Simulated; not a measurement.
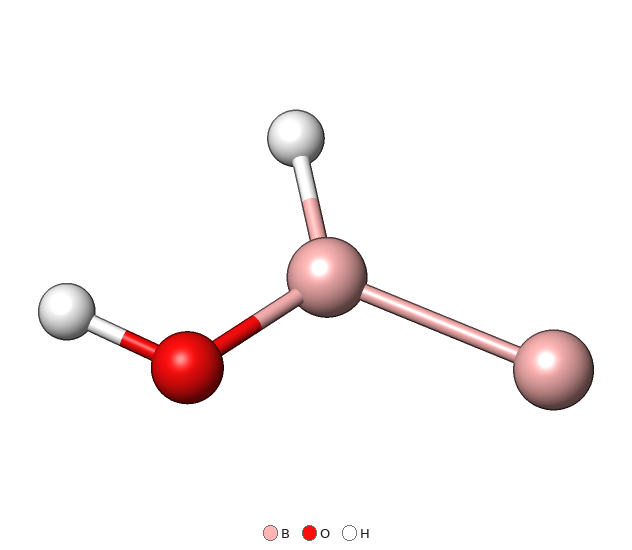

A ball-and-stick model of a molecule.

The computed structure is the end point of a PBE-D4/def2-SVP optimisation. No frequency run is at hand to confirm it as a minimum.

Describe the molecule.

The molecule is B₂H₂O. The point group is Cs. All atoms lie on one plane. Coordination: 1 B trigonal planar; 1 O bent.

Time and hardware: the calculation behind this (5 atoms in its input) took 7 s on 2 threads of Arm Neoverse V2. The host was shared with other jobs. The program was a development build.
